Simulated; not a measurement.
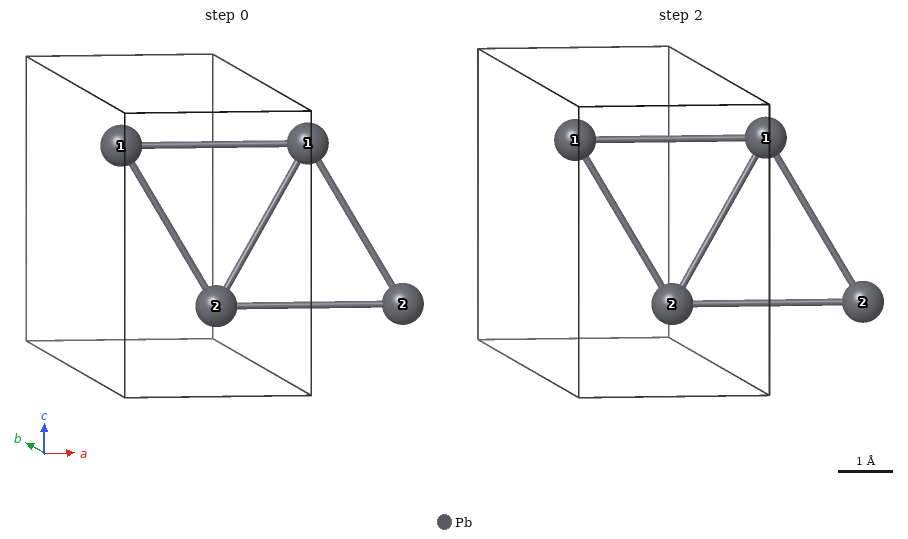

The structure of crystalline Pb (built on the hcp type) (coarse preliminary run) before (left) and after (right) a relaxation, at one scale.

The picture is a ball-and-stick view of the cell of the calculation, repeated 2 × 1 × 1 with one cell outlined, seen from a free direction.

These are results of an electronic-structure code, DFT PBE, scalar-relativistic, plane waves, PAW, not measurements. Set-up: plane-wave cutoff 600 eV; k-point mesh 6 × 6 × 4; occupations gaussian; smearing width 0.05 eV; no spin polarisation; cell and atoms relaxed; force threshold 0.03 eV/Å; at most 60 steps.

Describe what moved and what it gained.

No atom moves by more than 0.005 Å relative to the cell. The volume changes by +6.8 %, with a = b 3.500 → 3.577 Å (+2.2 %), c 5.717 → 5.846 Å (+2.3 %). Among the contacts that change: Pb1–Pb1 3.500 → 3.577 Å. The space group stays P6_3/mmc (No. 194). After 1 accepted move (2 points after the start) the energy has fallen by 27.9 meV per cell of the calculation. All forces vanish by symmetry, so only the cell relaxes. The pressure goes from 2.69 to −0.35 GPa. At 1 point the geometry stayed and the basis and grid were re-selected for the new cell (energy shift of 0.1 meV per cell of the calculation at most each time).

The PBE cell relaxation behind this (2 atoms in its input) took 6.6 s on 2 threads (processor not recorded). The program was a development build.
